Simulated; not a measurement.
**Geometry relaxation, with input and output: CH4ClGe**

CH4ClGe, multiplicity 2, SMILES [CH3][GeH][Cl], computed with HF/3-21G, UHF.

The geometry comes from this level: PBE0-D4/def2-TZVP. Figures and captions count atoms from 1; the log counts them from 0 in places.

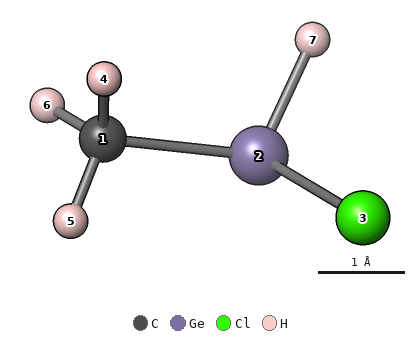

Figure 1. The starting structure (ball-and-stick view, seen at a tilt; atoms are numbered from 1 in the order of the input). Sticks mark near contacts.

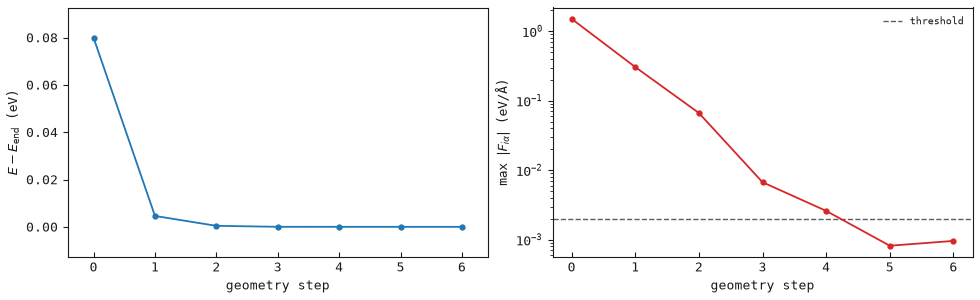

Figure 2. Progress of the relaxation, step by step (the first geometry is step 0 here and step 1 in the log).

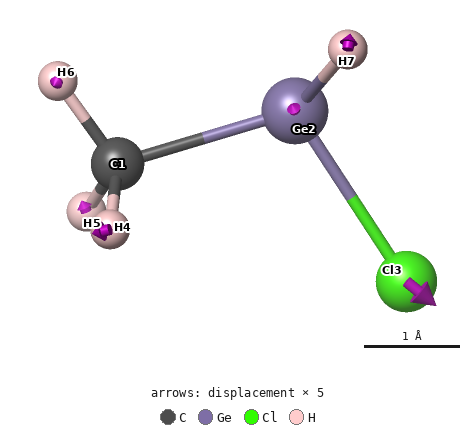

Figure 3. The starting structure with the displacements as pink arrows, magnified 5 times (ball-and-stick view, seen at a tilt). The two geometries are laid on each other by the best rigid fit. The atom that moves furthest after the best rigid fit is Cl3 (0.083 Å). By element the largest moves are Cl 0.083 Å, H 0.043 Å, Ge 0.021 Å, C 0.008 Å. Among the contacts that change: Ge2–Cl3 2.169 → 2.264 Å, Ge2–H7 1.553 → 1.542 Å, C1–H4 1.092 → 1.084 Å. Among the angles that change: Ge2–C1–H4 108.6° → 110.7°. After 6 geometry steps the energy has fallen by 0.080 eV. Largest force component: 1.5 eV/Å at the start, 0.00096 eV/Å at the end. (Atoms are counted from 1 in the order of the input.)

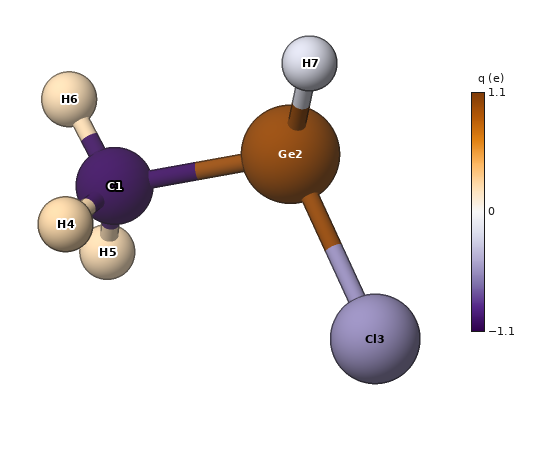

Figure 4. Mulliken charges, as the colour of each atom (ball-and-stick view, seen at a tilt; atoms are numbered from 1 in the order of the input; Mulliken charges depend strongly on the basis). By element: C −1.04, Ge +1.01, Cl −0.54 and H −0.17 to +0.25 e.

The input that produced these results follows, with the program's output.

### Input file
```yaml
crystal:
  periodic: [false, false, false]
  atoms:
    - {symbol: C, position_ang: [-0.733100, 0.438400, -0.261900]}
    - {symbol: Ge, position_ang: [0.705400, -0.885500, -0.183100]}
    - {symbol: Cl, position_ang: [1.017000, -1.361700, 1.909500]}
    - {symbol: H, position_ang: [-0.433400, 1.314500, 0.317300]}
    - {symbol: H, position_ang: [-1.646200, 0.021400, 0.160800]}
    - {symbol: H, position_ang: [-0.909900, 0.729400, -1.298200]}
    - {symbol: H, position_ang: [2.061400, -0.324500, -0.690100]}
basis:
  gaussian:
    orbitals: 3-21G.json
magnetization:
  spin_polarized: true
  initial_magnetization: 1
hamiltonian:
  xc: hf
relax:
  f_tol: 0.002
output:
  orbitals: {seedname: orbitals}
```

Command:
```bash
dft run job.yaml --threads 1 --pin off --max-ram 3480MiB --events-out events.jsonl --progress --plain --runs-dir runs
```

### Log
```
The last accepted step is kept in runs//last_step.txt (removed where the run ends without a failure and the disk answers)
Functional definition: HF
  name "HF"
  exchange = exact_x
  correlation = 0
598 factors; integrals over basis functions are off by at most 5.4e-4 eV
mean field evaluation 1: about -69732.2369 eV, gradient 1.3e1 eV
mean field evaluation 2: about -69732.2398 eV, gradient 1.3e1 eV
mean field evaluation 4: about -69733.4635 eV, gradient 1.3e0 eV
mean field evaluation 8: about -69733.4934 eV, gradient 5.2e-4 eV
mean field -69733.49329994 eV, -2562.6586117133 hartree, gradient 3.3e-5 eV, S^2 0.751883; 0 other end points of the search recorded, 0 dependent functions left out
the calculation of the forces begins
reference -69733.49329994 eV, -2562.6586117133 hartree; 30, 29 occupied and 23, 24 virtual orbitals, 598 factors
relax step   1: F+E_penalty+E_count = -69733.49329994 eV  Δ(F+E_penalty+E_count) = +0.000e0 eV  max|allowed force component| = 1.509e0 eV/Å  Δτ_max = 0.0000 Å  (34 SCF iters, accepted)
these checks for a lower state are left out or cut short: starts, cluster_reference, orbital_swaps, neighbouring_geometries, increment
598 factors; integrals over basis functions are off by at most 5.5e-4 eV
mean field evaluation 16: about -69733.5686 eV, gradient 2.7e-5 eV
mean field -69733.56861220 eV, -2562.6613793880 hartree, gradient 8.2e-5 eV, S^2 0.751967; 0 other end points of the search recorded, 0 dependent functions left out
the calculation of the forces begins
reference -69733.56861220 eV, -2562.6613793880 hartree; 30, 29 occupied and 23, 24 virtual orbitals, 598 factors
relax step   2: F+E_penalty+E_count = -69733.56861220 eV  Δ(F+E_penalty+E_count) = -7.531e-2 eV  max|allowed force component| = 3.055e-1 eV/Å  Δτ_max = 0.0913 Å  (34 SCF iters, accepted)
these checks for a lower state are left out or cut short: starts, cluster_reference, orbital_swaps, neighbouring_geometries, increment
598 factors; integrals over basis functions are off by at most 5.5e-4 eV
mean field -69733.57280039 eV, -2562.6615333010 hartree, gradient 8.5e-5 eV, S^2 0.752007; 0 other end points of the search recorded, 0 dependent functions left out
the calculation of the forces begins
reference -69733.57280039 eV, -2562.6615333010 hartree; 30, 29 occupied and 23, 24 virtual orbitals, 598 factors
relax step   3: F+E_penalty+E_count = -69733.57280039 eV  Δ(F+E_penalty+E_count) = -4.188e-3 eV  max|allowed force component| = 6.664e-2 eV/Å  Δτ_max = 0.0250 Å  (25 SCF iters, accepted)
these checks for a lower state are left out or cut short: starts, cluster_reference, orbital_swaps, neighbouring_geometries, increment
598 factors; integrals over basis functions are off by at most 5.5e-4 eV
mean field -69733.57320805 eV, -2562.6615482823 hartree, gradient 8.3e-5 eV, S^2 0.751994; 0 other end points of the search recorded, 0 dependent functions left out
the calculation of the forces begins
reference -69733.57320805 eV, -2562.6615482823 hartree; 30, 29 occupied and 23, 24 virtual orbitals, 598 factors
relax step   4: F+E_penalty+E_count = -69733.57320805 eV  Δ(F+E_penalty+E_count) = -4.077e-4 eV  max|allowed force component| = 6.718e-3 eV/Å  Δτ_max = 0.0051 Å  (28 SCF iters, accepted)
these checks for a lower state are left out or cut short: starts, cluster_reference, orbital_swaps, neighbouring_geometries, increment
598 factors; integrals over basis functions are off by at most 5.5e-4 eV
mean field evaluation 32: about -69733.5732 eV, gradient 8.3e-5 eV
mean field -69733.57321577 eV, -2562.6615485661 hartree, gradient 8.3e-5 eV, S^2 0.751993; 0 other end points of the search recorded, 0 dependent functions left out
the calculation of the forces begins
reference -69733.57321577 eV, -2562.6615485661 hartree; 30, 29 occupied and 23, 24 virtual orbitals, 598 factors
relax step   5: F+E_penalty+E_count = -69733.57321577 eV  Δ(F+E_penalty+E_count) = -7.723e-6 eV  max|allowed force component| = 2.597e-3 eV/Å  Δτ_max = 0.0009 Å  (29 SCF iters, accepted)
these checks for a lower state are left out or cut short: starts, cluster_reference, orbital_swaps, neighbouring_geometries, increment
598 factors; integrals over basis functions are off by at most 5.5e-4 eV
mean field -69733.57321795 eV, -2562.6615486460 hartree, gradient 1.2e-5 eV, S^2 0.751993; 0 other end points of the search recorded, 0 dependent functions left out
the calculation of the forces begins
reference -69733.57321795 eV, -2562.6615486460 hartree; 30, 29 occupied and 23, 24 virtual orbitals, 598 factors
relax step   6: F+E_penalty+E_count = -69733.57321795 eV  Δ(F+E_penalty+E_count) = -2.175e-6 eV  max|allowed force component| = 8.177e-4 eV/Å  Δτ_max = 0.0007 Å  (20 SCF iters, accepted)
these checks for a lower state are left out or cut short: starts, cluster_reference, orbital_swaps, neighbouring_geometries, increment
598 factors; integrals over basis functions are off by at most 5.5e-4 eV
mean field -69733.57321861 eV, -2562.6615486703 hartree, gradient 2.2e-5 eV, S^2 0.751993; 0 other end points of the search recorded, 0 dependent functions left out
the calculation of the forces begins
reference -69733.57321861 eV, -2562.6615486703 hartree; 30, 29 occupied and 23, 24 virtual orbitals, 598 factors
relax step   7: F+E_penalty+E_count = -69733.57321861 eV  Δ(F+E_penalty+E_count) = -6.609e-7 eV  max|allowed force component| = 9.605e-4 eV/Å  Δτ_max = 0.0006 Å  (19 SCF iters, accepted)
598 factors; integrals over basis functions are off by at most 5.5e-4 eV
mean field -69733.57321861 eV, -2562.6615486703 hartree, gradient 2.2e-5 eV, S^2 0.751993; 1 other end points of the search recorded, 0 dependent functions left out
the calculation of the forces begins
reference -69733.57321861 eV, -2562.6615486703 hartree; 30, 29 occupied and 23, 24 virtual orbitals, 598 factors
Total energy: -69733.57321861 eV, -2562.6615486703 hartree
Atom 0 at    -0.731825     0.445704    -0.265486 Å, force    -0.000184    -0.000646    -0.000960 eV/Å
Atom 1 at     0.712976    -0.872663    -0.198163 Å, force     0.000056    -0.000217    -0.000309 eV/Å
Atom 2 at     1.046574    -1.394905     1.979627 Å, force    -0.000006    -0.000189     0.000247 eV/Å
Atom 3 at    -0.475316     1.325174     0.314802 Å, force     0.000295     0.000674     0.000352 eV/Å
Atom 4 at    -1.645682     0.025962     0.134556 Å, force    -0.000355     0.000105     0.000599 eV/Å
Atom 5 at    -0.910225     0.748390    -1.291653 Å, force    -0.000143     0.000052    -0.000093 eV/Å
Atom 6 at     2.064698    -0.345662    -0.719384 Å, force     0.000337     0.000221     0.000164 eV/Å
Dipole moment:    -0.266265     0.281722    -0.807816 e Å
```

### Trajectory as extended XYZ (Å, eV, eV/Å), 7 frames, from step=1 to step=7
```
7
Properties=species:S:1:pos:R:3:forces:R:3 step=1 energy=-69733.49330
C    -0.7331    0.4384   -0.2619   -0.0018   0.0103  -0.0013
Ge    0.7054   -0.8855   -0.1831    0.0210   0.4203  -1.4559
Cl    1.0170   -1.3617    1.9095    0.2096  -0.3997   1.5086
H    -0.4334    1.3145    0.3173   -0.2247  -0.1479  -0.1899
H    -1.6462    0.0214    0.1608    0.1713   0.2031  -0.1292
H    -0.9099    0.7294   -1.2982   -0.0387   0.0051   0.2885
H     2.0614   -0.3245   -0.6901   -0.1367  -0.0912  -0.0208
7
Properties=species:S:1:pos:R:3:forces:R:3 step=2 energy=-69733.56861
C    -0.7298    0.4437   -0.2669    0.0010   0.0871   0.1336
Ge    0.7234   -0.8707   -0.1793   -0.1123   0.0533  -0.3055
Cl    1.0400   -1.4064    1.9857    0.0522   0.0151   0.1222
H    -0.4784    1.3293    0.3117   -0.0142  -0.0683  -0.0444
H    -1.6469    0.0286    0.1342    0.0502  -0.0147  -0.0150
H    -0.9105    0.7476   -1.2928    0.0520  -0.0531  -0.0001
H     2.0633   -0.3400   -0.7383   -0.0289  -0.0193   0.1091
7
Properties=species:S:1:pos:R:3:forces:R:3 step=3 energy=-69733.57280
C    -0.7311    0.4453   -0.2635   -0.0089   0.0092  -0.0070
Ge    0.7118   -0.8771   -0.2006    0.0052   0.0666   0.0452
Cl    1.0481   -1.3935    1.9784    0.0003  -0.0143  -0.0016
H    -0.4787    1.3279    0.3157    0.0251  -0.0482  -0.0107
H    -1.6473    0.0275    0.1338    0.0080  -0.0065  -0.0051
H    -0.9052    0.7465   -1.2906   -0.0189   0.0104  -0.0125
H     2.0636   -0.3446   -0.7190   -0.0108  -0.0173  -0.0084
7
Properties=species:S:1:pos:R:3:forces:R:3 step=4 energy=-69733.57321
C    -0.7323    0.4454   -0.2658    0.0025   0.0065   0.0067
Ge    0.7123   -0.8735   -0.1976    0.0044   0.0039  -0.0008
Cl    1.0485   -1.3949    1.9802   -0.0027   0.0009  -0.0024
H    -0.4750    1.3244    0.3153   -0.0028  -0.0050  -0.0043
H    -1.6471    0.0268    0.1335    0.0034  -0.0003  -0.0028
H    -0.9091    0.7490   -1.2920   -0.0009  -0.0028   0.0031
H     2.0638   -0.3452   -0.7192   -0.0040  -0.0030   0.0004
7
Properties=species:S:1:pos:R:3:forces:R:3 step=5 energy=-69733.57322
C    -0.7320    0.4455   -0.2655    0.0020   0.0026   0.0022
Ge    0.7126   -0.8731   -0.1978    0.0008   0.0016  -0.0008
Cl    1.0476   -1.3948    1.9800   -0.0009   0.0003  -0.0007
H    -0.4753    1.3247    0.3153   -0.0008  -0.0017  -0.0014
H    -1.6465    0.0263    0.1337    0.0004  -0.0007  -0.0005
H    -0.9092    0.7488   -1.2918   -0.0011  -0.0009   0.0006
H     2.0639   -0.3454   -0.7197   -0.0004  -0.0013   0.0005
7
Properties=species:S:1:pos:R:3:forces:R:3 step=6 energy=-69733.57322
C    -0.7319    0.4456   -0.2655    0.0006  -0.0002  -0.0008
Ge    0.7128   -0.8728   -0.1980   -0.0001   0.0000  -0.0005
Cl    1.0470   -1.3947    1.9798   -0.0001  -0.0001   0.0002
H    -0.4754    1.3249    0.3151    0.0002   0.0006   0.0004
H    -1.6460    0.0260    0.1341   -0.0007  -0.0003   0.0007
H    -0.9097    0.7486   -1.2916   -0.0005   0.0000  -0.0002
H     2.0644   -0.3457   -0.7196    0.0007   0.0000   0.0002
7
Properties=species:S:1:pos:R:3:forces:R:3 step=7 energy=-69733.57322
C    -0.7318    0.4457   -0.2655   -0.0002  -0.0006  -0.0010
Ge    0.7130   -0.8727   -0.1982    0.0001  -0.0002  -0.0003
Cl    1.0466   -1.3949    1.9796    0.0000  -0.0002   0.0002
H    -0.4753    1.3252    0.3148    0.0003   0.0007   0.0004
H    -1.6457    0.0260    0.1346   -0.0004   0.0001   0.0006
H    -0.9102    0.7484   -1.2917   -0.0001   0.0001  -0.0001
H     2.0647   -0.3457   -0.7194    0.0003   0.0002   0.0002
```

### Summary

| quantity | value |
| --- | --- |
| outcome | converged |
| total energy | −2562.661549 hartree |
| basis functions | 53 |
| largest force | 0.001 eV/Å |
| ⟨S²⟩ | 0.752 |
| SCF solution under orbital rotations | stable |
| HOMO (either spin) | −9.21 eV |
| LUMO (either spin) | 0.41 eV |
| dipole moment | 4.30 D |
| hardware | 1 thread of Intel Xeon (Granite Rapids), 16 GiB of memory available, shared host |
| wall time | 9.9 s |
| peak memory | 0.14 GiB |
